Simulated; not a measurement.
**Ta2W3: what a guessed cell relaxes into**

Aim: relax a trial structure of Ta2W3 and see where it ends.

Program: an electronic-structure code. Level of theory: DFT PBE, scalar-relativistic, plane waves, PAW. These are calculated values, not measurements.

## Step 1: The starting structure

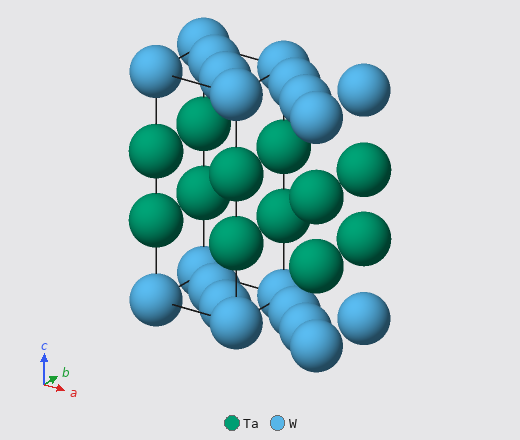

The starting structure, seen slightly off an axis (tantalum teal, tungsten blue). 2×1×1 cells are drawn. Atoms on the faces are drawn again on the opposite ones.

As a file:

```cif
data_structure
_symmetry_space_group_name_H-M 'P6/mmm'
_symmetry_Int_Tables_number 191
_cell_length_a 4.0623
_cell_length_b 4.0623
_cell_length_c 7.3801
_cell_angle_alpha 90.000
_cell_angle_beta 90.000
_cell_angle_gamma 120.000
_cell_volume 105.47
loop_
_atom_site_label
_atom_site_type_symbol
_atom_site_symmetry_multiplicity
_atom_site_Wyckoff_symbol
_atom_site_fract_x
_atom_site_fract_y
_atom_site_fract_z
_atom_site_occupancy
Ta1 Ta 2 e 0.00000 0.00000 0.34859 1
W1 W 2 c 0.33333 0.66667 0.00000 1
W2 W 1 a 0.00000 0.00000 0.00000 1
```

Recipe of the guess: random cell by space group and Wyckoff sites (P6/mmm, No. 191). The dimensions are guesses.

## Step 2: The guess as it stands, on a coarse mesh

input.yaml

```yaml
crystal:
  lattice:
    - [4.06231589, 0.0, 0.0]
    - [-2.03115795, 3.51806876, 0.0]
    - [0.0, 0.0, 7.38012723]
  atoms:
    - { symbol: Ta, position: [0.0, 0.0, 0.34859027] }
    - { symbol: Ta, position: [0.0, 0.0, 0.65140973] }
    - { symbol: W, position: [0.33333333, 0.66666667, 0.0] }
    - { symbol: W, position: [0.66666667, 0.33333333, 0.0] }
    - { symbol: W, position: [0.0, 0.0, 0.0] }
basis:
  ecutwfc: 420
kpoints:
  mp_grid: { grid: [6, 6, 4] }
hamiltonian:
  xc: pbe
scf:
  occupations: { method: gaussian, width: 0.1 }
  lower_state_search: "off"
output:
  forces: true
  stress: true
  eigenvalues: true
```

Launch:

```sh
> dft run input.yaml --threads 1 --pin off --max-ram 2560MiB --backend cpu --events-out ev --progress --plain --runs-dir out
```

Standard output, shortened:

```text
Warning: RAYON_NUM_THREADS=1 ignored (pool sized by the plan → 1); use --threads N
[...]
Pseudopotentials: kind: paw
Pseudopotential: Ta, paw, valence charge 13, recommended cutoff 420 eV (normal), Ta.paw
Pseudopotential: W, paw, valence charge 14, recommended cutoff 420 eV (normal), W.paw
Functional definition: PBE
[...]
Crystal: 5 atoms, lattice volume = 105.473 Å³
Basis set: ecut = 420 eV, 2053 PW (Γ), exchange–correlation on 60×60×100 points (8 copies of the dense FFT grid, shifted against one another)
Bands: 41, of which v1, the nominal top of the filled ones, is band 34 counted from 1 (33 counted from 0)
Symmetry: 24 space group operations
Space group: P6/mmm (ITA 191), of the structure as read, at distance tolerance 4.7e-5 Å
[...]
SCF converged after 8 iterations
Free energy (F): -51002.185687 eV
[...]
E sigma→0 (E₀):  -51002.172441 eV
Entropy (-TS):   -0.026493 eV (-5.299 meV/atom)
Fermi energy:    16.156089 eV
[...]
--- Forces (eV/Å), atoms counted from 1 ---
  atom   1  Ta    -0.00000000     0.00000000    -2.76193228
  atom   2  Ta     0.00000000    -0.00000000     2.76193228
  atom   3  W     -0.00000000     0.00000000     0.00000000
  atom   4  W      0.00000000    -0.00000000    -0.00000000
  atom   5  W     -0.00000000    -0.00000000    -0.00000000
[...]
--- Stress (GPa, compression-positive) ---
       67.513901      -0.000000       0.000000
       -0.000000      67.513901       0.000000
        0.000000       0.000000       8.691356
  P = ⅓ Tr σ = 47.9064 GPa (479.064 kbar)
--- Band table (eV; the first three rows and the last of 21) ---
[...]
```

Wall time 3.3 s (1 thread of Intel Xeon Platinum 8488C (Sapphire Rapids), shared host); peak memory 0.42 GiB.

The probe gives pressure 47.9 GPa, largest force 2.76 eV/Å, gap on this mesh none (metal). A cheap, loose relaxation comes first.

[end of part 1 of 3]
